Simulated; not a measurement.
# F3GaH3N (SMILES [NH3+][Ga-]([F])([F])[F]): what the fields show

Input

```
crystal:
  periodic: [false, false, false]
  atoms:
    - {symbol: F, position_ang: [0.637836, -0.429205, -0.805956]}
    - {symbol: F, position_ang: [1.213414, 0.602103, 1.945000]}
    - {symbol: F, position_ang: [-0.787832, 1.998906, 0.210938]}
    - {symbol: Ga, position_ang: [0.133484, 0.547048, 0.562588]}
    - {symbol: "N", position_ang: [-1.355010, -0.644422, 1.320680]}
    - {symbol: H, position_ang: [-1.454940, -1.488231, 0.754199]}
    - {symbol: H, position_ang: [-2.244243, -0.142270, 1.319781]}
    - {symbol: H, position_ang: [-1.134485, -0.918022, 2.279534]}
basis:
  gaussian: {orbitals: def2-TZVPD}
hamiltonian: {xc: {name: PBE0}}
output: {forces: true, orbitals: {seedname: orbitals}}
```

Run with:

```sh
dft run input.yaml --threads 2 --pin off --max-ram 5220MiB --events-out events.jsonl --progress --plain --runs-dir runs
```

Geometry: PBE0-D4/def2-SVP.

The calculation used isolated molecule in a Gaussian basis; Kohn-Sham density functional theory, functional PBE0.

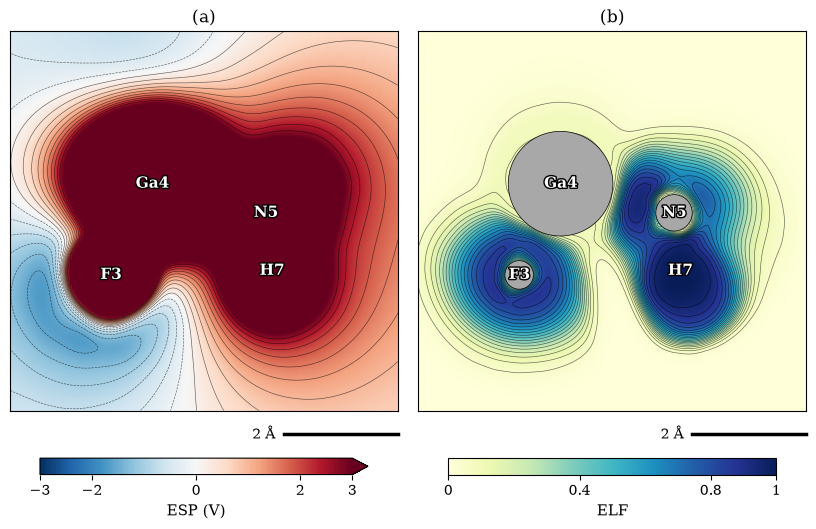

Figure 1. (a) electrostatic potential; (b) electron localisation function on the plane of atoms Ga4, N5 and H7. Grey discs cover the atomic cores in the ELF map.

Read the bonding off the picture.

Answer.
- The plane passes through F, Ga, N and H nuclei.
- Ga–F (1.76 Å): the ELF peaks at about 0.85 in the valence shell of F, 0.5 Å from its nucleus, and is about 0.20 at the midpoint.
- Ga–N (2.05 Å): the ELF peaks at about 0.95 in the valence shell of N, 0.6 Å from its nucleus, and is about 0.35 at the midpoint.
- N–H (1.02 Å): the ELF climbs to about 1 towards the hydrogen, as it does in any bond to H: a covalent bond by its length.
- The ELF also peaks beside F3, away from the bonds: lone-pair regions.
- In this plane, outside the dense part of the molecule, the potential is most negative (−1.7 V) near F3.

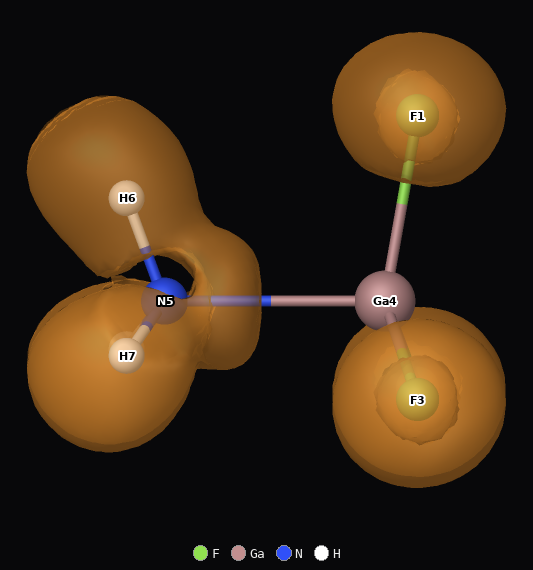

Figure 2. Isosurface of the ELF at 0.75 (orange), seen from one side. Core shells and regions of very low density are left out.

Describe the localisation domains.

Answer. The ELF exceeds this value in three regions wrapped around F (the valence shell of each) and one joined region spread over several atoms (H, N), in which their bonds and any lone pairs are merged.

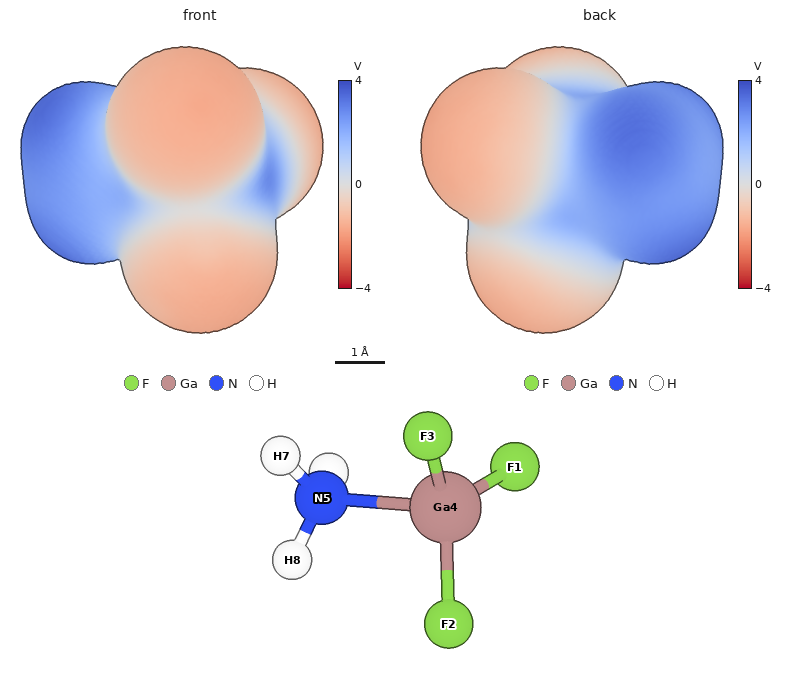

Figure 3. The molecular electrostatic potential painted on the density surface at 0.002 e/bohr³, seen from the front and from behind; red is negative and blue positive. The bare structure is drawn below in the same view.

Which sites attract a positive test charge, and which a negative one?

Answer. A positive charge is drawn to the negative regions and a negative charge to the positive ones. The most negative region (about −1.6 V, or −37 kcal/mol for a unit charge) lies over F1, F2 and F3, the most positive (about +3.3 V, or +76 kcal/mol for a unit charge) over H6, H7 and H8.

What dipole moment does the calculation give?

Answer. Its dipole moment is 6.41 D.

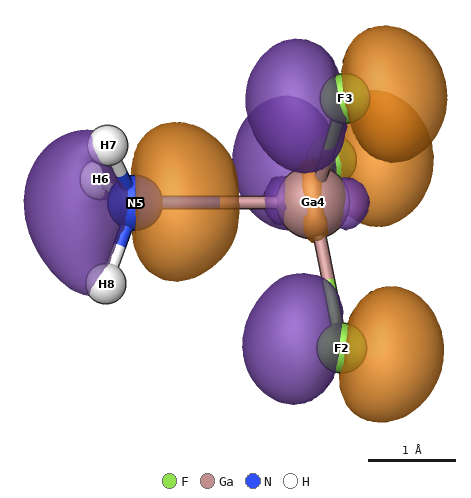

Figure 4. The HOMO−1 at ±0.1 Å⁻³ᐟ² (orange and purple are the two phases), seen across its widest extent.

Describe this orbital and give its energy.

Answer. It lies mainly on F1 (about 25 %), F2 (about 25 %), F3 (about 25 %), N5 (about 20 %) and Ga4 (about 5 %); largely a combination of lone pairs on F1, F2, F3 and N5. Its energy is −10.51 eV.

The run behind this (8 atoms in its input) took 15 s of wall time on 2 threads of Arm Neoverse N1. The host was shared, so the time is rough. The program was a development build.
